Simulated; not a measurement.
# Cu on the B site in BAs: how the atoms around it move

Cu on the B site in BAs, a crystal with space group F4̄3m: charge state +1, in a supercell of 54 atoms whose total spin moment was set to 1 μB. The atoms were relaxed with r²SCAN.

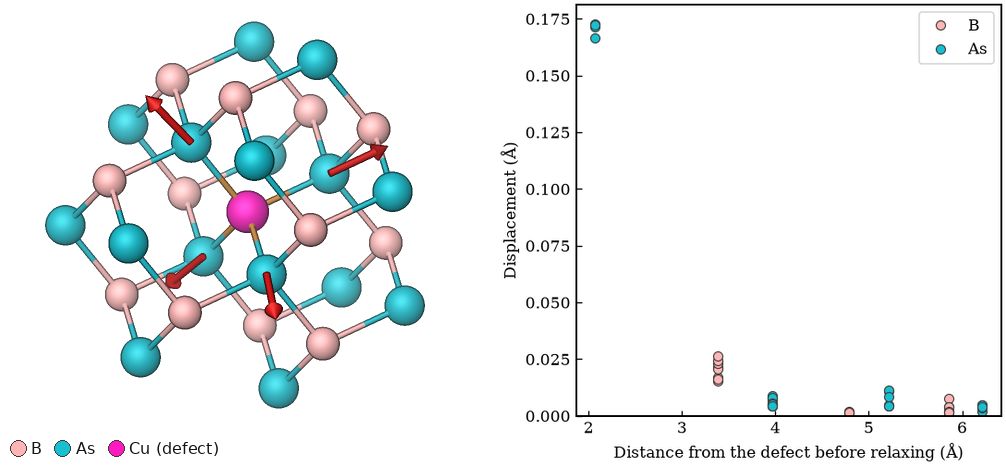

Left: the surroundings of the defect before relaxing, with arrows 9 times as long as the displacements. Right: how far each other atom moves.

The nearest neighbours of the Cu atom are four As. Their distance from it grows from 2.07 to 2.24 Å on average. The largest displacement of another atom is 0.17 Å; beyond 5.1 Å, half the shortest distance between a defect and its periodic image, no atom moves by more than 0.02 Å.

Run time: 11 min on 8 threads of Arm Neoverse V2, shared host (relaxation of atoms, r2SCAN, spin-polarised, CuB26As27, 54 atoms, charge +1, k-mesh 2×2×2, cutoff 500 eV).
